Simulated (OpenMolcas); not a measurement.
**How basis sets differ on BH3Br− (SMILES [H][B-]([H])([H])Br)**

BH3Br− has 5 atoms, charge -1, and is taken as a singlet. As SMILES, `[H][B-]([H])([H])Br`. Geometry: relaxed at GFN2-xTB.

Quantity: the HOMO–LUMO gap, in eV. The values are calculated.

```json
{"level": "HF/STO-3G", "kind": "Hartree–Fock", "program": "OpenMolcas", "value (eV)": "21.22", "CPU time": "1.9 s"}
{"level": "HF/3-21G", "kind": "Hartree–Fock", "program": "OpenMolcas", "value (eV)": "16.22", "CPU time": "2.1 s"}
{"level": "HF/def2-SVP", "kind": "Hartree–Fock", "program": "OpenMolcas", "value (eV)": "15.76", "CPU time": "4.1 s"}
{"level": "HF/ANO-RCC-VTZP (DKH2, RICD fitting)", "kind": "Hartree–Fock", "program": "OpenMolcas", "value (eV)": "10.20", "CPU time": "14 s"}
{"level": "HF/pcseg-2", "kind": "Hartree–Fock", "program": "OpenMolcas", "value (eV)": "12.90", "CPU time": "22 s"}
```

All-electron rows without a relativistic Hamiltonian named are non-relativistic. Sets without diffuse functions describe the anion poorly. The values span 10.20 to 21.22 eV. A Hartree–Fock LUMO above zero doesn't converge with the basis: it sinks as sets grow more diffuse. Orbital gaps aren't excitation energies. Times are those of the runs behind each value, whatever else they computed, on shared processors: orders of magnitude only.

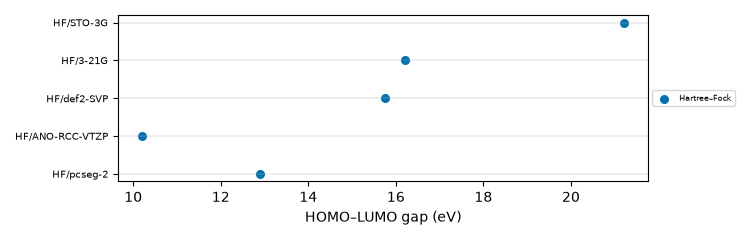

The values of the table, level by level.

Hardware used for the timed runs behind this: one thread of Arm Neoverse V1. The hosts were shared with other jobs.
